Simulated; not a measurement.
# The band structure of ScCl₃ monolayer in an electric field

ScCl₃ monolayer, with a = 6.371 Å in the plane. Computed with PBE (a plane-wave cutoff of 420 eV and 12 × 12 × 1 k-points). The field stands at right angles to the layer. Each panel has its zero at its own valence-band top.

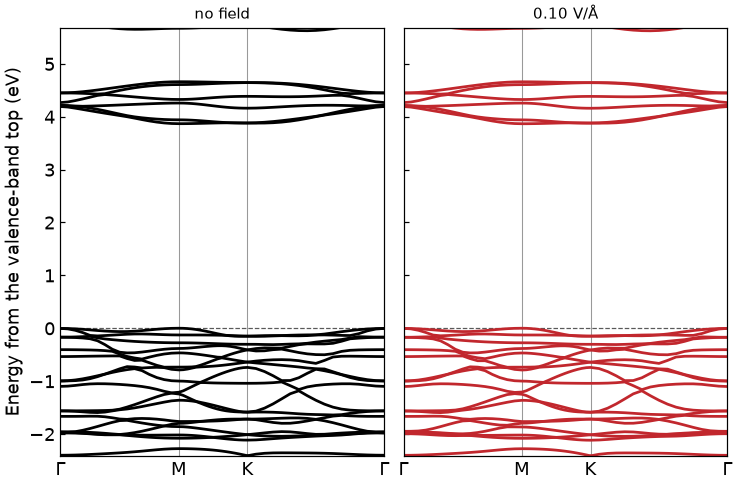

| field | gap on the path (eV) | smallest vertical gap (eV) | valence top | conduction bottom |
| --- | --- | --- | --- | --- |
| no field | 3.87 | 3.87 | M | M |
| 0.10 V/Å | 3.87 | 3.87 | M | M |

The gap on this path changes by less than 0.01 eV. PBE as a rule gives too small a gap, so the measured one is probably larger.

Measured cost of the runs behind these results (PBE-D3(BJ), ScCl3, 8 atoms, k-mesh 12×12×1, cutoff 420 eV), all on 2 threads of Intel Xeon 6975P-C (Granite Rapids), shared host:

| run | wall time |
| --- | --- |
| SCF, bands and DOS | 26 s |
| SCF and bands | 26 s |
